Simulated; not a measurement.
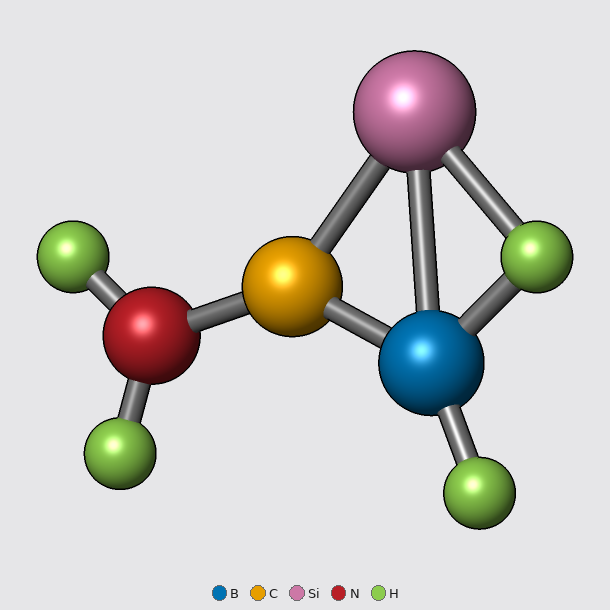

Ball-and-stick drawing of a structure.

The computed structure is the end point of a PBE0-D4/def2-TZVP optimisation. No frequency run is at hand to confirm it as a minimum.

Identify the structure.

It has 8 atoms: 1 carbon, 4 hydrogen, 1 boron, 1 nitrogen and 1 silicon (CH₄BNSi). The point group is Cs. All atoms lie on one plane. Coordination, clear cases only: 1 N trigonal planar.

The parts below concern this one geometry. Atoms keep their numbers from picture to picture.

### Geometry

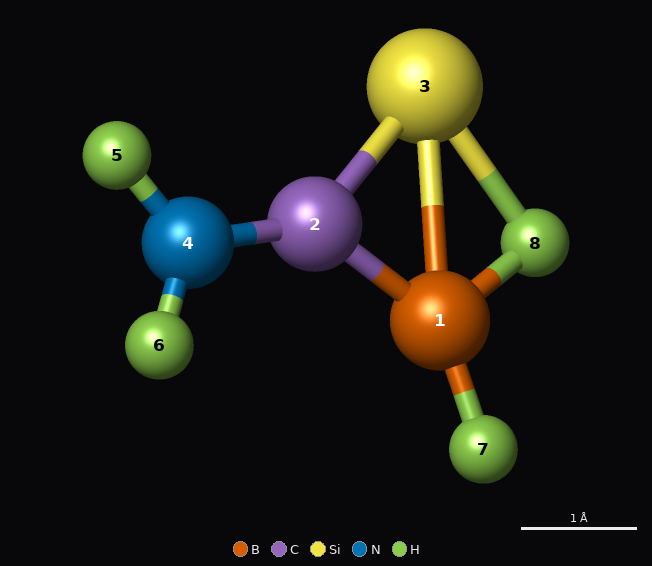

The atoms are numbered. No frequency run is at hand to confirm it as a minimum.

Give the bond lengths.

```json
{"bond": "B1–C2", "length (Å)": "1.462"}
{"bond": "B1–Si3", "length (Å)": "2.094"}
{"bond": "B1–H7", "length (Å)": "1.190"}
{"bond": "B1–H8", "length (Å)": "1.275"}
{"bond": "C2–Si3", "length (Å)": "1.785"}
{"bond": "C2–N4", "length (Å)": "1.339"}
{"bond": "Si3–H8", "length (Å)": "1.693"}
{"bond": "N4–H5", "length (Å)": "1.003"}
{"bond": "N4–H6", "length (Å)": "1.004"}
```

### Charges

The questions are on Mulliken charges. No frequency run is at hand to confirm it as a minimum. Level of theory: RKS PBE0-D4/def2-TZVP.

List the Mulliken charges.

| atom | value (e) |
| --- | --- |
| B1 | −0.22 |
| C2 | 0.09 |
| Si3 | −0.08 |
| N4 | −0.46 |
| H5 | 0.24 |
| H6 | 0.24 |
| H7 | 0.04 |
| H8 | 0.13 |

### Dipole moment

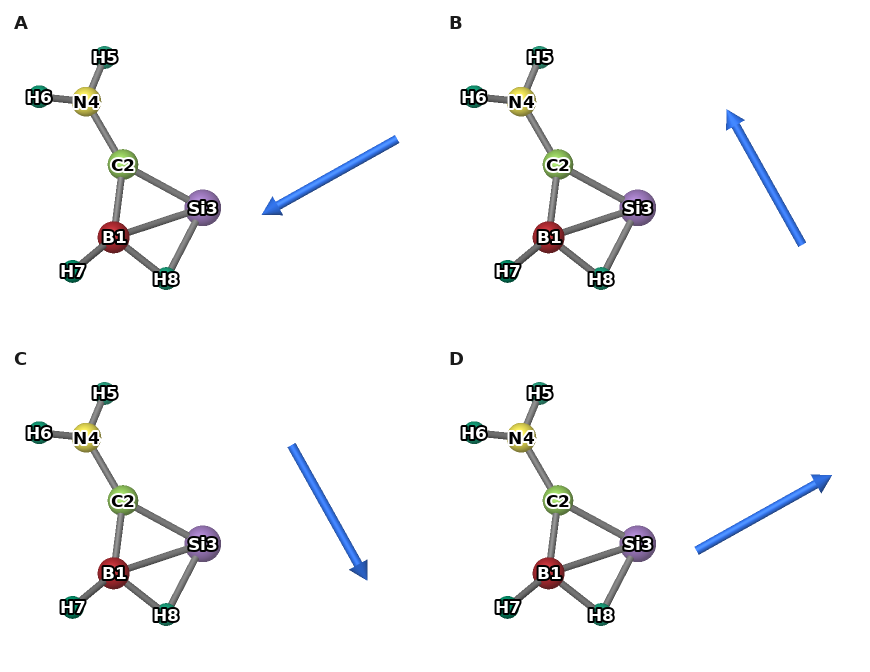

The same molecule four times, each with an arrow. No frequency run is at hand to confirm it as a minimum. Method: RKS PBE0-D4/def2-TZVP.

Which arrow points along the dipole moment, from the negative to the positive end?

B. The dipole moment is 2.33 D; it points from the side of H8 to the side of H5, H6 (the outermost atoms at the two ends).

### Electronic properties

No frequency run is at hand to confirm it as a minimum. Properties computed with RKS PBE0-D4/def2-TZVPP.

Give the LUMO energy (Kohn–Sham orbital) at this level.

−1.09 eV.

Give the dispersion correction at this level.

−13.4 kJ/mol.

What is the HOMO energy (Kohn–Sham orbital)?

−6.14 eV.

Mulliken values depend strongly on the basis set and can even reverse the polarity of a bond.

Wall time of the runs with 8 atoms in the input: PBE0-D4/def2-TZVPP, 2 s; PBE0-D4/def2-TZVP, 17 s. They ran on 2 threads of Intel Xeon 6975P-C. Launch command: `dft run in.yaml --threads 2 --pin off --events-out ev --progress --plain --max-ram 4352MiB`. Each time covers all that its run computed. The hosts were shared with other jobs. The program was a development build.
